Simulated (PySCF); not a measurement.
**H₅NO₂Si: NMR shifts at several levels of theory**

How much do the NMR shifts of H₅NO₂Si (`N[SiH](O)O`) depend on the level of theory, and what does each level cost?

Programs: PySCF 2.14.0, with density-fitted response routines of our own. Each step states its level of theory. These are calculated values for one molecule in the gas phase, unless marked as measured. Atoms are numbered from 0 throughout.

### Step 1. The molecule as given

9 atoms, charge 0, multiplicity 1; geometry from: GFN2-xTB. The atoms were then displaced at random by about 0.01 Å, so the start is not that level's minimum.

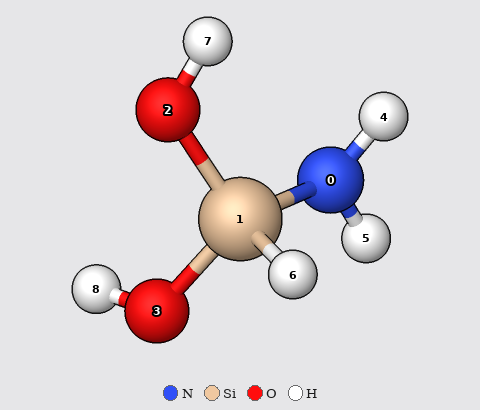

As it starts; nitrogen blue, silicon light orange, oxygen red, hydrogen white, atoms numbered.

### Step 2. Optimising the geometry at PBE0-D3(BJ)/def2-SVP

The job: settings as JSON, then the geometry in Å.

```
{"job": {"xc": "PBE0", "basis": "def2-SVP", "d3": "d3bj", "grid": 1, "shake": 0.01, "kind": "geom"}, "charge": 0, "multiplicity": 1}
N      1.307630     0.060750    -0.309510
Si    -0.300150    -0.141950     0.350090
O     -1.225760     1.137180    -0.098310
O     -0.926370    -1.471610    -0.270980
H      1.803690     0.909110    -0.088010
H      1.902610    -0.702030    -0.301620
H     -0.361640    -0.376810     1.787110
H     -0.878150     2.031420     0.049820
H     -1.264040    -1.463220    -1.152310
```

The run is started by

```console
$ OMP_NUM_THREADS=1 python probes_run.py task.json out
```

One launch serves the whole session: the jobs run in the order shown.

What it wrote:

```text
step   0  E = -497.21534945  max force = 0.043876
step   1  E = -497.22144855  max force = 0.009256
step   2  E = -497.22187767  max force = 0.002155
step   3  E = -497.22209720  max force = 0.003173
step   4  E = -497.22281091  max force = 0.012497
step   5  E = -497.22327596  max force = 0.018035
step   6  E = -497.22411135  max force = 0.010911
step   7  E = -497.22489243  max force = 0.001280
step   8  E = -497.22499501  max force = 0.001303
step   9  E = -497.22509876  max force = 0.002402
step  10  E = -497.22514437  max force = 0.001698
step  11  E = -497.22518403  max force = 0.000703
step  12  E = -497.22521150  max force = 0.000652
step  13  E = -497.22523339  max force = 0.000891
step  14  E = -497.22524575  max force = 0.000651
step  15  E = -497.22525312  max force = 0.000402
optimisation converged
```

It took 30 s on 1 thread of Arm Neoverse V2, shared host; peak memory 0.36 GiB.

The steps of the relaxation:

| step | energy from step 0 (eV) | largest force component (eV/Å) |
| --- | --- | --- |
| 0 | 0.0000 | 2.2562 |
| 1 | -0.1660 | 0.4760 |
| 2 | -0.1776 | 0.1108 |
| 3 | -0.1836 | 0.1632 |
| 4 | -0.2030 | 0.6426 |
| 5 | -0.2157 | 0.9274 |
| 6 | -0.2384 | 0.5611 |
| 7 | -0.2597 | 0.0658 |
| 8 | -0.2625 | 0.0670 |
| 9 | -0.2653 | 0.1235 |
| 10 | -0.2665 | 0.0873 |
| 11 | -0.2676 | 0.0361 |
| 12 | -0.2684 | 0.0335 |
| 13 | -0.2690 | 0.0458 |
| 14 | -0.2693 | 0.0335 |
| 15 | -0.2695 | 0.0207 |

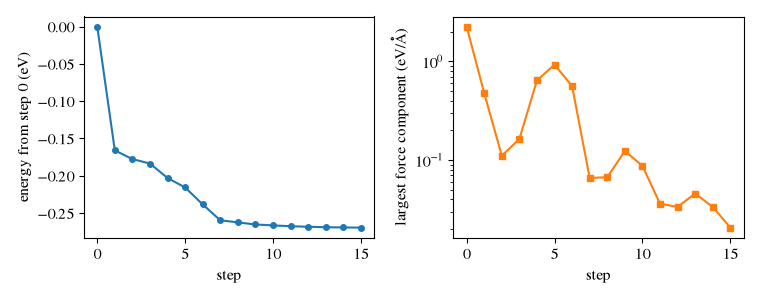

Energy and force, step by step.

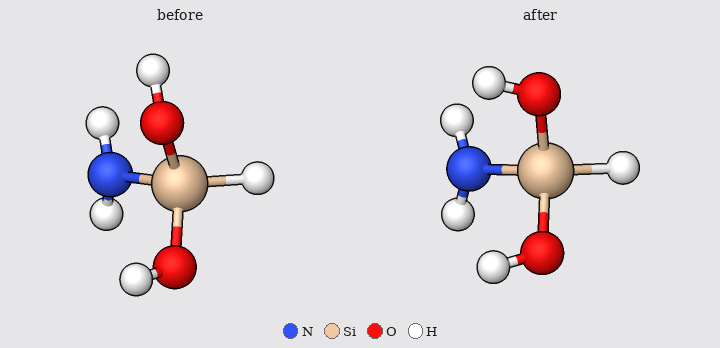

The geometry before (left) and after (right).

Close pairs (by a distance rule), those that changed most:

| bond | before (Å) | after (Å) | change (Å) |
| --- | --- | --- | --- |
| Si1–O3 | 1.596 | 1.659 | +0.064 |
| N0–H5 | 0.967 | 1.015 | +0.047 |
| N0–Si1 | 1.750 | 1.727 | -0.023 |
| Si1–H6 | 1.457 | 1.479 | +0.022 |
| Si1–O2 | 1.641 | 1.660 | +0.018 |
| O3–H8 | 0.944 | 0.962 | +0.018 |
| O2–H7 | 0.971 | 0.962 | -0.009 |
| N0–H4 | 1.007 | 1.015 | +0.007 |

The next job starts from the end point, and lists it.

| at the end point | value |
| --- | --- |
| point group (found at 0.08 Å tolerance) | Cs |
| rotational constants (GHz, main isotopes) | 6.848, 6.230, 3.809 |
| dipole moment (D) | 3.27 |

### Step 3. Shielding tensors: HF/pcSseg-2

The job: settings as JSON, then the geometry in Å.

```
{"job": {"kind": "nmr", "xc": "HF", "basis": "pcSseg-2", "pop": false}, "charge": 0, "multiplicity": 1}
N      1.214614     0.034116    -0.362824
Si    -0.276727    -0.096365     0.497918
O     -1.020185     1.382302     0.375921
O     -1.099825    -1.376527    -0.162973
H      1.815890     0.833170    -0.191624
H      1.771924    -0.797802    -0.526682
H     -0.253487    -0.383978     1.948986
H     -0.982116     1.791449    -0.493967
H     -1.119707    -1.406303    -1.124322
```

Method: GIAO HF/pcSseg-2 NMR shielding, non-relativistic, gas phase.

What it wrote:

```text
final grid: 72200 points
cycle   1  E = -496.1660436838  dE =  2.482e-01  |g| = 7.073e-01  |ddm| = 2.081e+00
cycle   2  E = -496.2400714319  dE = -7.403e-02  |g| = 4.088e-01  |ddm| = 5.518e-01
cycle   3  E = -496.2673834765  dE = -2.731e-02  |g| = 5.600e-02  |ddm| = 1.996e-01
cycle   4  E = -496.2682624335  dE = -8.790e-04  |g| = 1.196e-02  |ddm| = 5.157e-02
cycle   5  E = -496.2683094794  dE = -4.705e-05  |g| = 4.015e-03  |ddm| = 1.441e-02
cycle   6  E = -496.2683136789  dE = -4.200e-06  |g| = 9.659e-04  |ddm| = 3.414e-03
cycle   7  E = -496.2683140830  dE = -4.042e-07  |g| = 2.191e-04  |ddm| = 1.454e-03
cycle   8  E = -496.2683141113  dE = -2.829e-08  |g| = 4.887e-05  |ddm| = 4.153e-04
cycle   9  E = -496.2683141129  dE = -1.566e-09  |g| = 1.287e-05  |ddm| = 9.197e-05
cycle  10  E = -496.2683141130  dE = -1.102e-10  |g| = 3.121e-06  |ddm| = 2.791e-05
converged SCF energy = -496.2683141130

GIAO shielding tensors (ppm)
atom      isotropic    diamagn.    paramagn.     s11        s22        s33       span
  0 N      240.030     318.527     -78.497    217.930    236.489    265.671     47.741
  1 Si     429.096     871.492    -442.396    420.329    426.283    440.676     20.347
  2 O      279.633     386.969    -107.336    251.087    264.715    323.097     72.010
  3 O      279.961     386.839    -106.878    251.061    265.570    323.253     72.192
  4 H       30.850      31.942      -1.092     24.060     26.656     41.835     17.775
  5 H       30.811      31.888      -1.077     24.021     26.575     41.838     17.817
  6 H       27.447      28.697      -1.249     24.371     24.676     33.295      8.924
  7 H       29.970      32.030      -2.061     22.481     24.920     42.507     20.025
  8 H       29.969      31.993      -2.024     22.491     24.824     42.592     20.101
```

Run time: 7.6 s. Hardware: 1 thread of Arm Neoverse V2, shared host; peak memory 0.87 GiB.

The references, computed at this level on geometries of the same kind, shield at (ppm): 1H TMS 31.68, 29Si TMS 383.0, 15N NH3 260.7, 17O H2O 326.3. Their shielding less the atom's gives the shift. The references are single molecules in the gas phase, so shifts against H2O, NH3, PH3, H3PO4 or CFCl3 are not on the usual liquid scales and can be off by tens of ppm. Atoms listed in one row are averaged.

| atoms | environment | σ (ppm) | δ (ppm) |
| --- | --- | --- | --- |
| H6 | hydrogen on a silicon bonded to N, 2 O | 27.45 | 4.23 |
| H7, H8 | hydrogen on an oxygen bonded to Si | 29.97 | 1.71 |
| H4, H5 | hydrogen on a nitrogen bonded to Si | 30.83 | 0.85 |
| N0 | nitrogen bonded to Si, 2 H | 240.0 | 20.7 |
| Si1 | silicon bonded to N, 2 O, H | 429.1 | -46.1 |
| O2, O3 | oxygen bonded to Si, H | 279.8 | 46.5 |

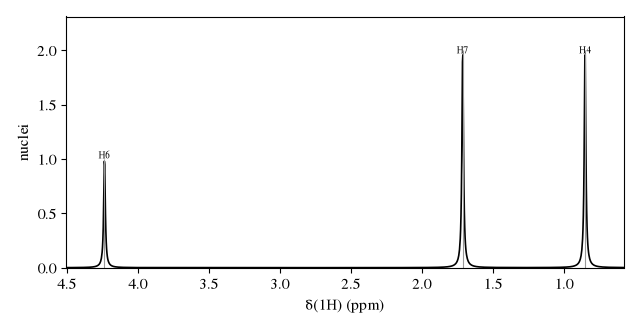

1H lines at the computed shifts, without couplings. Lines are broadened to a width of 0.01 ppm (Lorentzian).

### Step 4. Shielding tensors: LDA/pcSseg-2

Settings changed since step 3:

```diff
@@ -1,2 +1,2 @@
-{"job": {"kind": "nmr", "xc": "HF", "basis": "pcSseg-2", "pop": false}, "charge": 0, "multiplicity": 1}
+{"job": {"kind": "nmr", "xc": "LDA", "basis": "pcSseg-2", "pop": false}, "charge": 0, "multiplicity": 1}
 N      1.214614     0.034116    -0.362824
```

Level: GIAO LDA/pcSseg-2 NMR shielding, non-relativistic, gas phase.

What it wrote:

```text
coarse grid: 7960 points
cycle   1  E = -494.9990632012  dE =  4.808e-01  |g| = 1.248e+00  |ddm| = 2.173e+00
cycle   2  E = -493.9293264022  dE =  1.070e+00  |g| = 2.612e+00  |ddm| = 2.665e+00
cycle   3  E = -495.2628132487  dE = -1.333e+00  |g| = 2.354e-01  |ddm| = 2.187e+00
cycle   4  E = -495.2676035691  dE = -4.790e-03  |g| = 1.864e-01  |ddm| = 2.404e-01
cycle   5  E = -495.2744447627  dE = -6.841e-03  |g| = 2.429e-02  |ddm| = 1.109e-01
cycle   6  E = -495.2745748418  dE = -1.301e-04  |g| = 5.775e-03  |ddm| = 2.929e-02
cycle   7  E = -495.2745821106  dE = -7.269e-06  |g| = 1.688e-03  |ddm| = 6.378e-03
final grid: 72200 points
cycle   8  E = -495.2632984732  dE = -6.231e-05  |g| = 6.127e-03  |ddm| = 1.905e-02
cycle   9  E = -495.2632859691  dE =  1.250e-05  |g| = 1.000e-02  |ddm| = 9.108e-03
cycle  10  E = -495.2633048697  dE = -1.890e-05  |g| = 1.439e-03  |ddm| = 6.119e-03
cycle  11  E = -495.2633052297  dE = -3.600e-07  |g| = 3.125e-04  |ddm| = 1.114e-03
cycle  12  E = -495.2633052492  dE = -1.948e-08  |g| = 9.395e-05  |ddm| = 2.864e-04
cycle  13  E = -495.2633052505  dE = -1.385e-09  |g| = 3.077e-05  |ddm| = 6.228e-05
cycle  14  E = -495.2633052507  dE = -1.694e-10  |g| = 2.877e-06  |ddm| = 2.002e-05
converged SCF energy = -495.2633052507

GIAO shielding tensors (ppm)
atom      isotropic    diamagn.    paramagn.     s11        s22        s33       span
  0 N      221.470     318.803     -97.333    196.367    206.139    261.904     65.537
  1 Si     339.633     876.550    -536.917    319.298    341.560    358.042     38.743
  2 O      245.726     385.753    -140.027    205.611    232.931    298.636     93.025
  3 O      246.181     385.623    -139.442    205.849    234.218    298.475     92.626
  4 H       29.991      31.703      -1.712     24.047     25.802     40.124     16.077
  5 H       29.962      31.649      -1.687     24.021     25.723     40.143     16.122
  6 H       25.548      27.935      -2.387     22.695     22.772     31.178      8.483
  7 H       29.245      31.956      -2.711     22.921     24.588     40.225     17.304
  8 H       29.247      31.915      -2.668     22.915     24.490     40.335     17.420
```

It took 16 s on 1 thread of Arm Neoverse V2, shared host; peak memory 0.72 GiB.

Key values: δ N0 45.2, Si1 -36.6, O2 88.4, H6 5.22, H7 1.53 ppm (means over like atoms).

### Step 5. Nuclear shieldings: PBE/pcSseg-2

Settings changed since step 4:

```diff
@@ -1,2 +1,2 @@
-{"job": {"kind": "nmr", "xc": "LDA", "basis": "pcSseg-2", "pop": false}, "charge": 0, "multiplicity": 1}
+{"job": {"kind": "nmr", "xc": "PBE", "basis": "pcSseg-2", "pop": false}, "charge": 0, "multiplicity": 1}
 N      1.214614     0.034116    -0.362824
```

With the program's defaults for keys left out, this is: GIAO PBE/pcSseg-2 NMR shielding, non-relativistic, gas phase.

What it wrote:

```text
coarse grid: 7960 points
cycle   1  E = -497.3052742888  dE =  4.865e-01  |g| = 1.239e+00  |ddm| = 2.162e+00
cycle   2  E = -496.2858643382  dE =  1.019e+00  |g| = 2.547e+00  |ddm| = 2.620e+00
cycle   3  E = -497.5678532529  dE = -1.282e+00  |g| = 2.264e-01  |ddm| = 2.146e+00
cycle   4  E = -497.5722046962  dE = -4.351e-03  |g| = 1.815e-01  |ddm| = 2.374e-01
cycle   5  E = -497.5787712181  dE = -6.567e-03  |g| = 2.170e-02  |ddm| = 1.089e-01
cycle   6  E = -497.5788837292  dE = -1.125e-04  |g| = 4.590e-03  |ddm| = 2.738e-02
cycle   7  E = -497.5788883625  dE = -4.633e-06  |g| = 1.288e-03  |ddm| = 5.465e-03
final grid: 72200 points
cycle   8  E = -497.5748278477  dE = -7.583e-05  |g| = 1.215e-02  |ddm| = 2.338e-02
cycle   9  E = -497.5747341301  dE =  9.372e-05  |g| = 2.489e-02  |ddm| = 2.041e-02
cycle  10  E = -497.5748550202  dE = -1.209e-04  |g| = 1.584e-03  |ddm| = 1.468e-02
cycle  11  E = -497.5748554625  dE = -4.423e-07  |g| = 5.616e-04  |ddm| = 1.528e-03
cycle  12  E = -497.5748555183  dE = -5.577e-08  |g| = 1.872e-04  |ddm| = 4.128e-04
cycle  13  E = -497.5748555247  dE = -6.445e-09  |g| = 2.749e-05  |ddm| = 1.253e-04
cycle  14  E = -497.5748555249  dE = -1.434e-10  |g| = 7.528e-06  |ddm| = 2.575e-05
converged SCF energy = -497.5748555249

GIAO shielding tensors (ppm)
atom      isotropic    diamagn.    paramagn.     s11        s22        s33       span
  0 N      222.439     318.219     -95.780    196.827    210.508    259.982     63.155
  1 Si     363.479     876.171    -512.692    342.923    366.376    381.137     38.214
  2 O      250.243     385.550    -135.307    214.397    235.542    300.790     86.393
  3 O      250.636     385.403    -134.767    214.495    236.742    300.671     86.175
  4 H       30.511      32.043      -1.532     24.557     26.526     40.451     15.894
  5 H       30.482      31.990      -1.508     24.532     26.446     40.469     15.937
  6 H       26.203      28.565      -2.362     23.363     23.427     31.819      8.456
  7 H       29.912      32.430      -2.518     23.577     25.348     40.811     17.234
  8 H       29.914      32.389      -2.474     23.575     25.251     40.917     17.342
```

Run time: 19 s. Hardware: 1 thread of Arm Neoverse V2, shared host; peak memory 0.86 GiB.

In short: δ N0 38.6, Si1 -40.0, O2 77.4, H6 4.98, H7 1.26 ppm (means over like atoms).

### Step 6. NMR shieldings: BLYP/pcSseg-2

Settings changed since step 5:

```diff
@@ -1,2 +1,2 @@
-{"job": {"kind": "nmr", "xc": "PBE", "basis": "pcSseg-2", "pop": false}, "charge": 0, "multiplicity": 1}
+{"job": {"kind": "nmr", "xc": "BLYP", "basis": "pcSseg-2", "pop": false}, "charge": 0, "multiplicity": 1}
 N      1.214614     0.034116    -0.362824
```

Method: GIAO BLYP/pcSseg-2 NMR shielding, non-relativistic, gas phase.

What it wrote:

```text
coarse grid: 7960 points
cycle   1  E = -497.6001427835  dE =  5.204e-01  |g| = 1.338e+00  |ddm| = 2.165e+00
cycle   2  E = -496.3149682910  dE =  1.285e+00  |g| = 2.815e+00  |ddm| = 2.953e+00
cycle   3  E = -497.8994360187  dE = -1.584e+00  |g| = 2.560e-01  |ddm| = 2.481e+00
cycle   4  E = -497.9035230593  dE = -4.087e-03  |g| = 2.242e-01  |ddm| = 2.776e-01
cycle   5  E = -497.9134393827  dE = -9.916e-03  |g| = 2.510e-02  |ddm| = 1.304e-01
cycle   6  E = -497.9135911841  dE = -1.518e-04  |g| = 4.991e-03  |ddm| = 3.290e-02
cycle   7  E = -497.9135964669  dE = -5.283e-06  |g| = 8.769e-04  |ddm| = 5.801e-03
final grid: 72200 points
cycle   8  E = -497.9108536637  dE = -7.202e-05  |g| = 7.024e-03  |ddm| = 2.231e-02
cycle   9  E = -497.9108304759  dE =  2.319e-05  |g| = 1.256e-02  |ddm| = 1.156e-02
cycle  10  E = -497.9108627809  dE = -3.230e-05  |g| = 1.497e-03  |ddm| = 8.043e-03
cycle  11  E = -497.9108631705  dE = -3.897e-07  |g| = 5.616e-04  |ddm| = 1.353e-03
cycle  12  E = -497.9108632211  dE = -5.053e-08  |g| = 2.036e-04  |ddm| = 3.873e-04
cycle  13  E = -497.9108632279  dE = -6.878e-09  |g| = 2.908e-05  |ddm| = 1.284e-04
cycle  14  E = -497.9108632281  dE = -1.611e-10  |g| = 7.610e-06  |ddm| = 2.670e-05
converged SCF energy = -497.9108632281

GIAO shielding tensors (ppm)
atom      isotropic    diamagn.    paramagn.     s11        s22        s33       span
  0 N      219.490     317.019     -97.529    192.458    208.079    257.933     65.475
  1 Si     358.434     875.330    -516.896    338.547    360.294    376.462     37.915
  2 O      249.057     385.394    -136.336    214.311    231.669    301.193     86.882
  3 O      249.429     385.220    -135.791    214.334    232.881    301.073     86.738
  4 H       30.723      32.318      -1.595     24.844     26.884     40.440     15.597
  5 H       30.693      32.263      -1.570     24.819     26.803     40.458     15.639
  6 H       26.501      28.729      -2.228     23.677     23.735     32.092      8.415
  7 H       30.147      32.687      -2.540     23.886     25.654     40.901     17.015
  8 H       30.150      32.646      -2.496     23.885     25.558     41.006     17.122
```

It took 19 s on 1 thread of Arm Neoverse V2, shared host; peak memory 0.75 GiB.

In short: δ N0 38.1, Si1 -48.8, O2 75.9, H6 4.87, H7 1.23 ppm (means over like atoms).

### Step 7. Nuclear shieldings: BP86/pcSseg-2

Settings changed since step 6:

```diff
@@ -1,2 +1,2 @@
-{"job": {"kind": "nmr", "xc": "BLYP", "basis": "pcSseg-2", "pop": false}, "charge": 0, "multiplicity": 1}
+{"job": {"kind": "nmr", "xc": "BP86", "basis": "pcSseg-2", "pop": false}, "charge": 0, "multiplicity": 1}
 N      1.214614     0.034116    -0.362824
```

Method: GIAO BP86/pcSseg-2 NMR shielding, non-relativistic, gas phase.

What it wrote:

```text
coarse grid: 7960 points
cycle   1  E = -497.7077653590  dE =  4.895e-01  |g| = 1.249e+00  |ddm| = 2.161e+00
cycle   2  E = -496.7300303621  dE =  9.777e-01  |g| = 2.522e+00  |ddm| = 2.499e+00
cycle   3  E = -497.9738391582  dE = -1.244e+00  |g| = 2.216e-01  |ddm| = 2.031e+00
cycle   4  E = -497.9783931207  dE = -4.554e-03  |g| = 1.734e-01  |ddm| = 2.241e-01
cycle   5  E = -497.9843681417  dE = -5.975e-03  |g| = 2.096e-02  |ddm| = 1.010e-01
cycle   6  E = -497.9844716621  dE = -1.035e-04  |g| = 5.039e-03  |ddm| = 2.604e-02
cycle   7  E = -497.9844770447  dE = -5.383e-06  |g| = 1.471e-03  |ddm| = 5.569e-03
final grid: 72200 points
cycle   8  E = -497.9833040680  dE = -7.508e-05  |g| = 6.608e-03  |ddm| = 2.260e-02
cycle   9  E = -497.9832839750  dE =  2.009e-05  |g| = 1.179e-02  |ddm| = 1.032e-02
cycle  10  E = -497.9833114819  dE = -2.751e-05  |g| = 1.624e-03  |ddm| = 7.394e-03
cycle  11  E = -497.9833119355  dE = -4.536e-07  |g| = 4.928e-04  |ddm| = 1.348e-03
cycle  12  E = -497.9833119772  dE = -4.174e-08  |g| = 1.619e-04  |ddm| = 3.533e-04
cycle  13  E = -497.9833119817  dE = -4.519e-09  |g| = 3.020e-05  |ddm| = 1.041e-04
cycle  14  E = -497.9833119819  dE = -1.746e-10  |g| = 6.427e-06  |ddm| = 2.555e-05
converged SCF energy = -497.9833119819

GIAO shielding tensors (ppm)
atom      isotropic    diamagn.    paramagn.     s11        s22        s33       span
  0 N      222.254     318.414     -96.160    197.030    210.755    258.978     61.948
  1 Si     363.532     876.132    -512.600    343.257    365.979    381.361     38.104
  2 O      250.530     385.455    -134.925    215.045    236.275    300.270     85.225
  3 O      250.925     385.314    -134.389    215.135    237.474    300.166     85.031
  4 H       30.571      32.089      -1.518     24.617     26.629     40.467     15.851
  5 H       30.541      32.035      -1.493     24.590     26.550     40.485     15.895
  6 H       26.264      28.584      -2.320     23.414     23.498     31.879      8.465
  7 H       29.974      32.385      -2.411     23.628     25.449     40.847     17.219
  8 H       29.976      32.344      -2.368     23.626     25.352     40.952     17.326
```

It took 19 s on 1 thread of Arm Neoverse V2, shared host; peak memory 0.86 GiB.

This run: δ N0 37.0, Si1 -41.5, O2 75.3, H6 4.97, H7 1.26 ppm (means over like atoms).

### Step 8. NMR shieldings: OPBE/pcSseg-2

Settings changed since step 7:

```diff
@@ -1,2 +1,2 @@
-{"job": {"kind": "nmr", "xc": "BP86", "basis": "pcSseg-2", "pop": false}, "charge": 0, "multiplicity": 1}
+{"job": {"kind": "nmr", "xc": "OPBE", "basis": "pcSseg-2", "pop": false}, "charge": 0, "multiplicity": 1}
 N      1.214614     0.034116    -0.362824
```

With the program's defaults for keys left out, this is: GIAO OPBE/pcSseg-2 NMR shielding, non-relativistic, gas phase.

What it wrote:

```text
coarse grid: 7960 points
cycle   1  E = -497.5501300474  dE =  4.350e-01  |g| = 1.139e+00  |ddm| = 2.172e+00
cycle   2  E = -496.8105306978  dE =  7.396e-01  |g| = 2.201e+00  |ddm| = 2.288e+00
cycle   3  E = -497.7830956976  dE = -9.726e-01  |g| = 1.780e-01  |ddm| = 1.820e+00
cycle   4  E = -497.7860001693  dE = -2.904e-03  |g| = 1.414e-01  |ddm| = 1.957e-01
cycle   5  E = -497.7900784740  dE = -4.078e-03  |g| = 1.675e-02  |ddm| = 8.657e-02
cycle   6  E = -497.7901479589  dE = -6.948e-05  |g| = 4.617e-03  |ddm| = 2.095e-02
cycle   7  E = -497.7901527613  dE = -4.802e-06  |g| = 1.455e-03  |ddm| = 5.500e-03
final grid: 72200 points
cycle   8  E = -497.7896877841  dE = -1.858e-04  |g| = 1.930e-02  |ddm| = 3.601e-02
cycle   9  E = -497.7895128433  dE =  1.749e-04  |g| = 3.585e-02  |ddm| = 2.760e-02
cycle  10  E = -497.7897459125  dE = -2.331e-04  |g| = 2.415e-03  |ddm| = 2.005e-02
cycle  11  E = -497.7897467848  dE = -8.723e-07  |g| = 5.964e-04  |ddm| = 1.773e-03
cycle  12  E = -497.7897468506  dE = -6.583e-08  |g| = 1.895e-04  |ddm| = 4.480e-04
cycle  13  E = -497.7897468574  dE = -6.731e-09  |g| = 3.905e-05  |ddm| = 1.404e-04
cycle  14  E = -497.7897468577  dE = -3.379e-10  |g| = 8.612e-06  |ddm| = 4.169e-05
converged SCF energy = -497.7897468577

GIAO shielding tensors (ppm)
atom      isotropic    diamagn.    paramagn.     s11        s22        s33       span
  0 N      229.076     319.403     -90.327    204.260    220.460    262.509     58.249
  1 Si     389.759     877.321    -487.562    370.557    392.594    406.126     35.569
  2 O      259.489     386.234    -126.745    226.599    246.397    305.471     78.873
  3 O      259.846     386.095    -126.250    226.649    247.492    305.396     78.747
  4 H       30.584      31.827      -1.244     24.447     26.576     40.729     16.281
  5 H       30.554      31.777      -1.223     24.422     26.497     40.744     16.323
  6 H       26.359      28.850      -2.491     23.509     23.592     31.976      8.466
  7 H       29.961      32.391      -2.430     23.398     25.343     41.141     17.742
  8 H       29.963      32.347      -2.384     23.401     25.245     41.242     17.842
```

It took 19 s on 1 thread of Arm Neoverse V2, shared host; peak memory 0.86 GiB.

This run: δ N0 33.7, Si1 -34.2, O2 69.5, H6 4.84, H7 1.24 ppm (means over like atoms).

(Continued in part 2 of 2.)
